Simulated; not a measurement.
# Simulated STM of H-type CrOS, 2 layers, 3R stacking

Aim: Tersoff-Hamann images and vacuum spectra of H-type CrOS, 2 layers, 3R stacking.

Program: an electronic-structure code. Level of theory: plane-wave DFT, r2SCAN-D4, built-in PAW, in the first sound run; inputs show where later runs differ. Results are calculated unless marked as measured.

### 1. Set-up

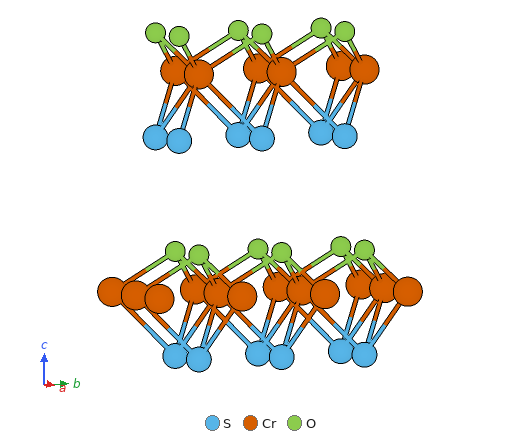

Start, viewed from the side, with the c axis up; sulfur blue, chromium orange, oxygen green. 2×3×1 cells are drawn. Bonds to atoms that aren't drawn are left out. Some periodic images of atoms are drawn too.

The cell holds 6 atoms: 2 S, 2 Cr and 2 O. Cell: a = 2.842 Å, b = 2.842 Å, c = 47.570 Å, α = 90.0°, β = 90.0°, γ = 120.0°. Vacuum lies along c.

### 2. Relaxation

The starting cell is a guess, so the in-plane lattice and the atoms are relaxed first, with the slab cut off from its images along the normal.

File input.yaml:

```yaml
crystal:
  lattice:
    - [2.841782, 0.0, 0.0]
    - [-1.420891, 2.461055404, 0.0]
    - [0.0, 0.0, 47.5698911335]
  atoms:
    - { symbol: S, position: [0.3333333333, 0.6666666667, 0.4130764131] }
    - { symbol: Cr, position: [0.0, 0.0, 0.4475874429] }
    - { symbol: O, position: [0.3333333333, 0.6666666667, 0.4689929919] }
    - { symbol: S, position: [0.6666666667, 0.3333333333, 0.5310070081] }
    - { symbol: Cr, position: [0.3333333333, 0.6666666667, 0.5655180378] }
    - { symbol: O, position: [0.6666666667, 0.3333333333, 0.5869235869] }
  periodic: [true, true, false]
kpoints:
  mp_grid: { grid: [11, 11, 1] }
hamiltonian:
  xc: r2scan
  dispersion: d4
scf:
  occupations: { method: fermi_dirac, width: 0.05 }
  convergence: { dr2_threshold: 1.0e-09 }
relax:
  f_tol: 0.015
  max_steps: 90
  cell: {}
output:
  write_potential: true
  write_density: true
  volumetric_format: npy
```

Started as:

```bash
> dft run input.yaml --threads 2 --pin off --max-ram 3072MiB --backend cpu --events-out ev --progress --plain --runs-dir out
```

Numbers of over 12 decimals in the logs are rounded to 6 here.

The program printed:

```text
Warning: relax.cell: scf.convergence.dr2_threshold = 1e-9 eV is looser than the 1.79754317934e-10 eV advised for a relaxation that steers and ends on the stress (1e-10 eV for each atom of the cell: 6, times the square of relax.cell.stress_2d_tol = 0.05 N/m over 18.3 Å (the atoms' height at the walk's start and 5 Å past either face), 2.737e-2 GPa, over a crystal's default 0.05). What an SCF threshold leaves in a stress goes as its square root, and in the free energy as the threshold itself, and one threshold admits the most on a small cell: [figures from the program's tests cut] Set scf.convergence.dr2_threshold to 1.79754317934e-10 eV or tighter. [rest of the remark cut]
Engine: dft, x86_64-unknown-linux-gnu
Pseudopotentials: kind: paw
Pseudopotential: S, paw, valence charge 6, recommended cutoff 500 eV (meta_gga), S.paw
Pseudopotential: Cr, paw, valence charge 14, recommended cutoff 500 eV (meta_gga), Cr.paw
Pseudopotential: O, paw, valence charge 6, recommended cutoff 500 eV (meta_gga), O.paw
Functional definition: r2SCAN
  parameter k0 = 0.174
  parameter k1 = 0.065
  parameter a1 = 4.9479
  exchange = r2scan_x(k0 = k0, k1 = k1, a1 = a1)
  correlation = r2scan_c
Crystal: 6 atoms, lattice volume = 332.693 Å³
Basis set: ecut = 500 eV, 8417 PW (Γ), exchange–correlation on 96×96×1440 points (64 copies of the dense FFT grid, shifted against one another)
Bands: 32, of which v1, the nominal top of the filled ones, is band 26 counted from 1 (25 counted from 0)
Symmetry: 6 space group operations
Space group: P3m1 (ITA 156), of the structure as read, at distance tolerance 6.9e-5 Å
k-points: 16 of 121 (time reversal used)
Non-local potential: S, projectors of the file, l = 0: 2, l = 1: 2, l = 2: 2
Non-local potential: Cr, projectors of the file, l = 0: 3, l = 1: 2, l = 2: 3, l = 3: 1
Non-local potential: O, projectors of the file, l = 0: 2, l = 1: 2, l = 2: 1
PAW form: soft (Blöchl's): semilocal exchange-correlation on the pseudo side does not see the compensation charge
PAW frozen core: S, regenerated for the run's functional (the file was generated under x = pbe(κ = 0.804, μ = 0.219515), c = pbe(β = 0.066725))
PAW frozen core: Cr, regenerated for the run's functional (the file was generated under x = pbe(κ = 0.804, μ = 0.219515), c = pbe(β = 0.066725))
PAW frozen core: O, regenerated for the run's functional (the file was generated under x = pbe(κ = 0.804, μ = 0.219515), c = pbe(β = 0.066725))
PAW one-centre angular grid: S, 302 points (default); XC on 160 Gauss nodes
PAW one-centre angular grid: Cr, 590 points (default); XC on 160 Gauss nodes
PAW one-centre angular grid: O, 302 points (default); XC on 160 Gauss nodes
Initial density: superposition of atomic densities (neutral atoms: chi_scale 0, normalization atom), corrected by the library's trained network
Initial wavefunctions: pseudopotential atomic-orbital guess
Functional: x = r2scan, c = r2scan; τ floored in thin density (d = 2e-4 eV/Å³)
SCF iter   1: F=—  HF=-9715.760522 eV  |F-HF|=—  |Δ(HF+E_count)|=         —  Δρ=1.35e-2  dr2=1.05e0  dr2_τ=2.05e-1  ethr=1.77e-3  ⟨swp⟩=15.0  Hψ=3984  notcnv=0
preconditioner: auto → LDOS  [insulator: Δε(μ)=0.165 eV  Ē_g=8.517 eV  σ=0.050 eV  W_gap=0.67  n_scr=30 (ndim 8)  ℏωp=12.2 eV  f_vac=0.755  D(μ)=0.75/eV (n_scr^D=8)  ε∞_Penn≈3.1  β→1.0]
SCF iter   2: F=—  HF=-9717.398861 eV  |F-HF|=—  |Δ(HF+E_count)|=    1.64e0  Δρ=6.49e-2  dr2=2.61e1  dr2_τ=5.61e-1  ethr=1.77e-3  ⟨swp⟩=4.2  Hψ=1459  notcnv=0  defer=3  recentre
SCF iter   3: F=—  HF=-9715.825988 eV  |F-HF|=—  |Δ(HF+E_count)|=    1.57e0  Δρ=8.73e-3  dr2=6.96e-1  dr2_τ=6.14e-3  ethr=1.77e-3  ⟨swp⟩=4.0  Hψ=1404  notcnv=0  defer=6
SCF iter   4: F=—  HF=-9715.854360 eV  |F-HF|=—  |Δ(HF+E_count)|=   2.84e-2  Δρ=8.35e-3  dr2=7.36e-1  dr2_τ=9.92e-3  ethr=1.34e-3  ⟨swp⟩=2.8  Hψ=820  notcnv=0  defer=4
SCF iter   5: F=—  HF=-9715.799387 eV  |F-HF|=—  |Δ(HF+E_count)|=   5.50e-2  Δρ=1.66e-3  dr2=1.44e-2  dr2_τ=8.05e-4  ethr=1.34e-3  ⟨swp⟩=3.1  Hψ=811  notcnv=0  defer=3
SCF iter   6: F=—  HF=-9715.802269 eV  |F-HF|=—  |Δ(HF+E_count)|=   2.88e-3  Δρ=1.16e-3  dr2=6.94e-3  dr2_τ=1.79e-4  ethr=2.78e-5  ⟨swp⟩=3.2  Hψ=1302  notcnv=0  defer=3
SCF iter   7: F=—  HF=-9715.801913 eV  |F-HF|=—  |Δ(HF+E_count)|=   3.56e-4  Δρ=5.92e-4  dr2=3.37e-3  dr2_τ=4.97e-5  ethr=1.33e-5  ⟨swp⟩=2.6  Hψ=728  notcnv=0  defer=3
SCF iter   8: F=—  HF=-9715.801967 eV  |F-HF|=—  |Δ(HF+E_count)|=   5.43e-5  Δρ=8.52e-5  dr2=6.40e-5  dr2_τ=5.93e-6  ethr=6.48e-6  ⟨swp⟩=2.1  Hψ=664  notcnv=0  defer=3
SCF iter   9: F=—  HF=-9715.801987 eV  |F-HF|=—  |Δ(HF+E_count)|=   1.97e-5  Δρ=8.44e-5  dr2=2.09e-5  dr2_τ=9.69e-7  ethr=1.23e-7  ⟨swp⟩=3.4  Hψ=1192  notcnv=0  defer=3
SCF iter  10: F=—  HF=-9715.801985 eV  |F-HF|=—  |Δ(HF+E_count)|=   1.96e-6  Δρ=3.07e-5  dr2=1.51e-5  dr2_τ=2.79e-7  ethr=4.01e-8  ⟨swp⟩=3.1  Hψ=935  notcnv=0  defer=3
SCF iter  11: F=—  HF=-9715.801985 eV  |F-HF|=—  |Δ(HF+E_count)|=   5.41e-7  Δρ=1.30e-5  dr2=9.32e-7  dr2_τ=2.30e-8  ethr=2.91e-8  ⟨swp⟩=1.2  Hψ=568  notcnv=0  defer=3
SCF iter  12: F=—  HF=-9715.802033 eV  |F-HF|=—  |Δ(HF+E_count)|=   4.77e-5  Δρ=5.61e-6  dr2=1.27e-7  dr2_τ=5.88e-9  ethr=1.79e-9  ⟨swp⟩=3.2  Hψ=1014  notcnv=0  defer=3
SCF iter  13: F=—  HF=-9715.802033 eV  |F-HF|=—  |Δ(HF+E_count)|=   2.11e-8  Δρ=4.28e-6  dr2=1.23e-7  dr2_τ=2.99e-9  ethr=2.44e-10  ⟨swp⟩=3.1  Hψ=1183  notcnv=0  defer=3
SCF iter  14: F=—  HF=-9715.802033 eV  |F-HF|=—  |Δ(HF+E_count)|=   1.66e-9  Δρ=2.35e-6  dr2=2.79e-8  dr2_τ=7.05e-10  ethr=2.37e-10  ⟨swp⟩=2.1  Hψ=608  notcnv=0  defer=3
SCF iter  15: F=—  HF=-9715.802033 eV  |F-HF|=—  |Δ(HF+E_count)|=  6.28e-10  Δρ=7.05e-7  dr2=2.39e-9  dr2_τ=8.58e-11  ethr=5.37e-11  ⟨swp⟩=2.5  Hψ=832  notcnv=0  defer=3
SCF iter  16: F=—  HF=-9715.802033 eV  |F-HF|=—  |Δ(HF+E_count)|=   2.20e-9  Δρ=3.35e-7  dr2=1.14e-9  dr2_τ=2.51e-11  ethr=1.92e-12  ⟨swp⟩=12.1  Hψ=4204  notcnv=0
SCF iter  17: F=-9715.802033 eV  HF=-9715.802033 eV  |F-HF|=1.93e-9  |Δ(HF+E_count)|=  1.20e-10  Δρ=1.58e-7  dr2=9.02e-11  dr2_τ=4.01e-12  ethr=1.92e-12  ⟨swp⟩=9.8  Hψ=3166  notcnv=0
SCF 1 converged in 17 iterations: F = -9715.802033 eV  dr2 = 9.02e-11
  greatest PAW one-centre occupation: 1.000 electrons in one spin orbital (limit 2), on the Cr atom at site 4 (counted from 0), in its partial waves of l = 0
relax step   1: F+E_penalty+E_count = -9715.80203310 eV  Δ(F+E_penalty+E_count) = +0.000e0 eV  max|allowed force component| = 1.800e0 eV/Å  Δτ_max = 0.0000 Å  P = -5.999 N/m  Ω = 332.693 Å³  fix = [c, alpha, beta]  reactions: c -0.000 N/m  (17 SCF iters, accepted)
Crystal: 6 atoms, lattice volume = 328.459 Å³
[...]
SCF 3 converged in 14 iterations: F = -9715.982252 eV  dr2 = 1.23e-10
relax step   3: F+E_penalty+E_count = -9715.98225180 eV  Δ(F+E_penalty+E_count) = -2.493e-2 eV  max|allowed force component| = 3.448e-1 eV/Å  Δτ_max = 0.1533 Å  P = +1.057 N/m  Ω = 325.682 Å³  energy of the carried Pulay correction = +8.343e-4 eV  fix = [c, alpha, beta]  reactions: c +0.000 N/m  (14 SCF iters, accepted)
[...]
relax step   4: F+E_penalty+E_count = -9715.99042956 eV  Δ(F+E_penalty+E_count) = -8.178e-3 eV  max|allowed force component| = 3.173e-2 eV/Å  Δτ_max = 0.0468 Å  P = +0.062 N/m  Ω = 326.223 Å³  energy of the carried Pulay correction = +7.694e-4 eV  fix = [c, alpha, beta]  reactions: c +0.000 N/m  (14 SCF iters, accepted)
[...]
relax step   5: F+E_penalty+E_count = -9715.99089861 eV  Δ(F+E_penalty+E_count) = -4.691e-4 eV  max|allowed force component| = 1.810e-2 eV/Å  Δτ_max = 0.0256 Å  P = -0.011 N/m  Ω = 326.427 Å³  energy of the carried Pulay correction = +7.448e-4 eV  fix = [c, alpha, beta]  reactions: c -0.000 N/m  (13 SCF iters, accepted)
[...]
relax step   6: F+E_penalty+E_count = -9715.99085748 eV  Δ(F+E_penalty+E_count) = +4.113e-5 eV  max|allowed force component| = 4.293e-2 eV/Å  Δτ_max = 0.0029 Å  P = +0.096 N/m  Ω = 326.427 Å³  energy of the carried Pulay correction = +7.449e-4 eV  fix = [c, alpha, beta]  (9 SCF iters, rejected (line search))
[...]
relax step   7: F+E_penalty+E_count = -9715.99091123 eV  Δ(F+E_penalty+E_count) = -1.263e-5 eV  max|allowed force component| = 7.271e-4 eV/Å  Δτ_max = 0.0014 Å  P = +0.005 N/m  Ω = 326.451 Å³  energy of the carried Pulay correction = +7.420e-4 eV  fix = [c, alpha, beta]  reactions: c +0.000 N/m  (9 SCF iters, accepted)
Initial wavefunctions: pseudopotential atomic-orbital guess (no wavefunctions were taken with the density)
iter 1 solved again at ethr=1.26e-7 eV; its pass at ethr=3.10e-3 eV (dr2=6.54e-5 eV) is discarded
SCF iter   1: F=—  HF=-9715.990109 eV  |F-HF|=—  |Δ(HF+E_count)|=         —  Δρ=2.40e-5  dr2=1.94e-7  dr2_τ=5.77e-7  ethr=1.26e-7  ⟨swp⟩=6.6  Hψ=6403  notcnv=0
preconditioner: auto → LDOS  [metal: Δε(μ)=0.020 eV  Ē_g=8.530 eV  σ=0.050 eV  W_gap=0.10  n_scr=30 (ndim 8)  ℏωp=12.3 eV  f_vac=0.762  D(μ)=1.16/eV (n_scr^D=12)  β→1.0]
SCF iter   2: F=—  HF=-9715.990174 eV  |F-HF|=—  |Δ(HF+E_count)|=   6.43e-5  Δρ=1.43e-5  dr2=8.37e-7  dr2_τ=1.89e-8  ethr=3.73e-10  ⟨swp⟩=4.4  Hψ=1634  notcnv=0
SCF iter   3: F=—  HF=-9715.990174 eV  |F-HF|=—  |Δ(HF+E_count)|=   1.16e-7  Δρ=2.42e-5  dr2=3.52e-6  dr2_τ=7.56e-8  ethr=3.73e-10  ⟨swp⟩=3.1  Hψ=1017  notcnv=0  recentre
SCF iter   4: F=—  HF=-9715.990174 eV  |F-HF|=—  |Δ(HF+E_count)|=   2.27e-7  Δρ=5.07e-6  dr2=2.26e-7  dr2_τ=6.07e-9  ethr=3.73e-10  ⟨swp⟩=3.0  Hψ=1138  notcnv=0
SCF iter   5: F=—  HF=-9715.990174 eV  |F-HF|=—  |Δ(HF+E_count)|=   1.53e-8  Δρ=2.81e-6  dr2=1.04e-7  dr2_τ=1.55e-9  ethr=3.73e-10  ⟨swp⟩=2.5  Hψ=743  notcnv=0
SCF iter   6: F=—  HF=-9715.990174 eV  |F-HF|=—  |Δ(HF+E_count)|=  6.29e-10  Δρ=1.24e-6  dr2=2.04e-8  dr2_τ=1.91e-10  ethr=2.00e-10  ⟨swp⟩=1.6  Hψ=548  notcnv=0
SCF iter   7: F=—  HF=-9715.990174 eV  |F-HF|=—  |Δ(HF+E_count)|=   1.07e-8  Δρ=5.52e-7  dr2=3.34e-9  dr2_τ=5.58e-11  ethr=3.91e-11  ⟨swp⟩=2.8  Hψ=786  notcnv=0
SCF iter   8: F=-9715.990174 eV  HF=-9715.990174 eV  |F-HF|=4.69e-9  |Δ(HF+E_count)|=   3.39e-9  Δρ=1.83e-7  dr2=1.28e-10  dr2_τ=9.07e-12  ethr=1.92e-12  ⟨swp⟩=12.4  Hψ=4618  notcnv=0
SCF 8 converged in 8 iterations: F = -9715.990174 eV  dr2 = 1.28e-10
relax step   8: F+E_penalty+E_count = -9715.99017368 eV  Δ(F+E_penalty+E_count) = +7.376e-4 eV  max|allowed force component| = 7.218e-4 eV/Å  Δτ_max = 0.0000 Å  P = +0.007 N/m  Ω = 326.451 Å³  fix = [c, alpha, beta]  reactions: c +0.000 N/m  stress off target by 7.23e-3 N/m on what of the cell is left free  SCF on the basis re-selected at this cell (its energy is not comparable with the rows above)  (8 SCF iters)
basis re-selected at this cell: Δ(F+E_penalty+E_count) = +7.376e-4 eV, ΔP = +0.002 N/m vs the last step (what re-selecting the basis moved, of the pressure what is left beyond the Pulay correction that the steps carried, after the strain that the cell walked since its last selection, with what the two solves' SCF thresholds leave and, on support functions, any second-order correction that the steps lacked; it is no m [...]
WARN: The output density's exchange-correlation potential varies sharply where the density is thin. Do not read a vacuum level from v_tot or v_xc, or from such a field of the output density. On a cell that repeats whose density bears no net charge and no dipole along the vacuum's axis use v_es (v_loc + v_h of the components); under efield.dipole_correction with no amplitude use v_es + v_field, which holds any externa [...]
SCF converged after 8 iterations
Free energy (F): -9715.990174 eV
Harris-Foulkes:  -9715.990174 eV  (|F-HF|=4.69e-9)
Internal energy: -9715.981166 eV  (E = F + TS)
E sigma→0 (E₀):  -9715.985670 eV
Entropy (-TS):   -0.009008 eV (-1.501 meV/atom)
Fermi energy:    -5.837811 eV
--- Per-component energies (eV) ---
  E_band       = -1416.191340
  E_kinetic    = 1254.568028
  E_local      = -310771.256541  (includes V_loc(G=0)·N_el)
  E_nonlocal   = 306.466778
  E_hartree    = 154560.103227
  E_xc         = -606.735155
  E_vxc        = -803.048724  (∫ρ·V_xc dr)
  E_paw        = -3939.570160  (= ΣΔE_a)
  E_vpaw       = -571.169286  (= ΣTr[D̂ρ^β])
  E_aug_tail   = 0.002508  (compensation charges beyond the density's cutoff)
  E_vtau       = 48.041056  (kinetic-family band-sum trace: ∫τ·v_τ [+ j·A + Jᵃ·Aᵃ] dr)
  E_ewald      = 149481.845387
  E_disp       = -0.577168  (pairwise vdW)
  E_core_change = -0.828070  (= ΣΔE_core)
  E_smearing   = -0.009008  (= −TS)
  E_closure    = -0.000000  (closes the sum)
  Σ components = -9715.990174   (vs F -9715.990174, Δ=0.00e0)
--- Forces (eV/Å), atoms counted from 1 ---
  atom   1  S      0.00000000     0.00000000    -0.00019032
  atom   2  Cr     0.00000000    -0.00000000    -0.00071988
  atom   3  O      0.00000000     0.00000000    -0.00034565
  atom   4  S      0.00000000    -0.00000000     0.00062951
  atom   5  Cr     0.00000000    -0.00000000     0.00028293
  atom   6  O      0.00000000     0.00000000     0.00035469
  max |Σ_I F_I| component: 1.13e-5 eV/Å
--- 2D stress c σ (N/m, compression-positive) ---
        0.007226       0.000000      -0.000000
        0.000000       0.007226       0.000000
       -0.000000       0.000000       0.000000
  P = ½ c Tr σ = 0.0072 N/m
--- Band table (eV; the first three rows and the last of 16) ---
  k-point 0: bands = [... 22 lower, -7.6745, -7.6745, -6.1604, -5.6904, -4.5060, -4.5060, -4.0263, -4.0263, ... 2 higher]
  k-point 1: bands = [... 22 lower, -7.9162, -7.7939, -6.3012, -5.8362, -4.5454, -4.4717, -4.0897, -3.9886, ... 2 higher]
  k-point 2: bands = [... 22 lower, -8.4300, -8.0190, -6.7509, -6.2664, -4.8347, -4.5704, -4.4384, -4.2321, ... 2 higher]
  k-point 15: bands = [... 22 lower, -9.0970, -8.5360, -7.2287, -6.8238, -5.8559, -5.4828, -4.5703, -4.2250, ... 2 higher]
  the weakly bound empty levels are not read free of the cell's end (no_gap_told)
--- Relaxed structure (7 steps of the walk, 6 accepted, 1 SCFs on fresh bases) ---
  F+E_penalty+E_count = -9715.99017368 eV   max|allowed force component| = 7.218e-4 eV/Å   (the final SCF, on the basis selected at the relaxed cell)
  cell:  # Å, volume = 326.4509 Å³
    - [2.814994, 0.0, 0]
    - [-1.407497, 2.437857, 0]
    - [0, 0, 47.5698911335]
  atoms:
    - { symbol: S, position: [0.333333, 0.666667, 0.416207] }
    - { symbol: Cr, position: [-1.8139419371004984e-17, -3.319488589627776e-17, 0.448606] }
    - { symbol: O, position: [0.333333, 0.666667, 0.470913] }
    - { symbol: S, position: [0.666667, 0.333333, 0.530080] }
    - { symbol: Cr, position: [0.333333, 0.666667, 0.562668] }
    - { symbol: O, position: [0.666667, 0.333333, 0.584632] }
```

Run time: 71 s. Hardware: 2 threads of AMD EPYC 9R45, shared host; peak memory 1.4 GiB; 2.3 min of CPU time.

This run has no spin polarisation, although Cr can carry a moment.

The steps of the relaxation:

```
step  energy less that of the first step (eV)  largest force component (eV/Å)  volume (Å³)
   1                                   0.0000                          1.7998       332.69
   2                                  -0.1553                          0.8624       328.46
   3                                  -0.1802                          0.3448       325.68
   4                                  -0.1884                          0.0317       326.22
   5                                  -0.1889                          0.0181       326.43
   6                                  -0.1888                          0.0429       326.43
   7                                  -0.1889                          0.0007       326.45
  8*                                  -0.1881                          0.0007       326.45
```

Relaxation steps marked * repeat the geometry before them on a plane-wave basis chosen anew for their cell, so energy and pressure can jump there. Relaxation step 6 was tried and not accepted.

Forces are held to the 6 operations that the run works with; a distortion that breaks them can't arise in this run.

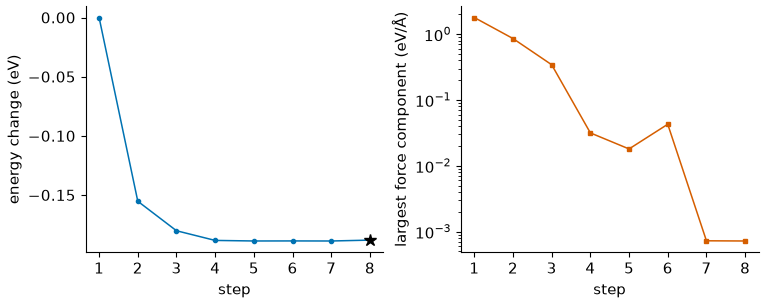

Energy and largest force along the relaxation. Stars mark steps on a basis chosen anew.

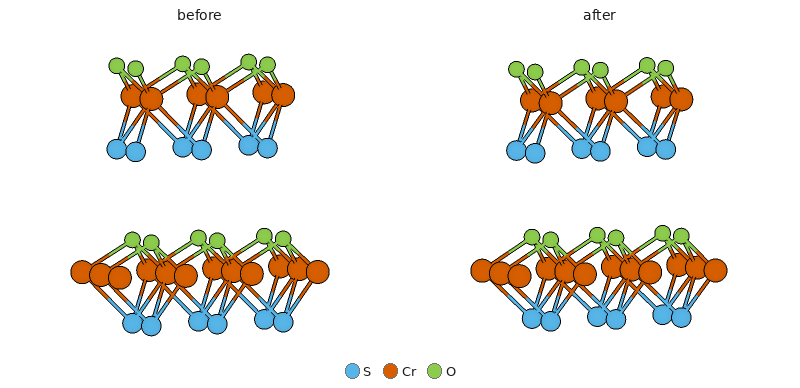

The structure before and after the relaxation, drawn at the same scale. Bonds to atoms that aren't drawn are left out.

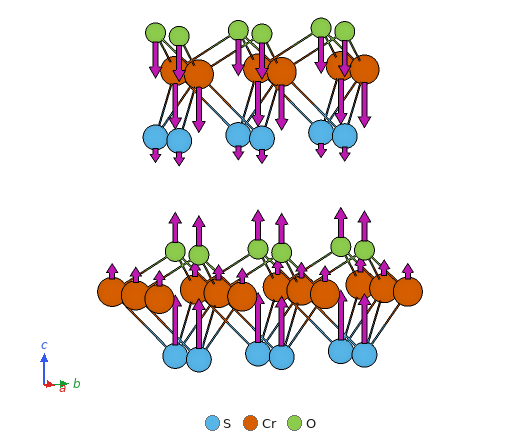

Displacements in the relaxation, exaggerated, measured against the changing cell; the longest in the cell stands for 0.15 Å. Bonds to atoms that aren't drawn are left out. 2×3×1 cells are drawn. Some periodic images of atoms are drawn too.

```
cell as run  before  after  change
      a (Å)   2.842  2.815  -0.9 %
      b (Å)   2.842  2.815  -0.9 %
```

The atoms that moved most (Å, along periodic axes as changes of fractional coordinates times the final cell, across vacuum about the mean position):

```
atom     dx     dy      dz  length
  S1  0.000  0.000   0.149   0.149
 Cr5  0.000  0.000  -0.136   0.136
  O6  0.000  0.000  -0.109   0.109
  O3  0.000  0.000   0.091   0.091
 Cr2  0.000  0.000   0.048   0.048
  S4  0.000  0.000  -0.044   0.044
```

The relaxed structure:

```cif
data_structure
_symmetry_space_group_name_H-M 'P 1'
_symmetry_Int_Tables_number 1
_cell_length_a 2.8150
_cell_length_b 2.8150
_cell_length_c 47.5699
_cell_angle_alpha 90.000
_cell_angle_beta 90.000
_cell_angle_gamma 120.000
_cell_volume 326.45
loop_
_atom_site_label
_atom_site_type_symbol
_atom_site_fract_x
_atom_site_fract_y
_atom_site_fract_z
_atom_site_occupancy
S1 S 0.33333 0.66667 0.41621 1
Cr2 Cr 0.00000 0.00000 0.44861 1
O3 O 0.33333 0.66667 0.47091 1
S4 S 0.66667 0.33333 0.53008 1
Cr5 Cr 0.33333 0.66667 0.56267 1
O6 O 0.66667 0.33333 0.58463 1
```

Numbers from this step:

| Quantity | Value |
| --- | --- |
| energy at zero smearing | -9715.9857 eV |

The lattice constant a goes from 2.842 to 2.815 Å.

(Part 1 of 3 ends here.)

[Logs are printed without paths, hosts, clocks, repeated set-up lines and the standing remarks that a program may print on its own settings, such as how far it seeks lower states.]

[Hosts, paths, dates, database ids (printed as entryN), source tags and the programs' standing remarks are cut or masked in the printed files.]
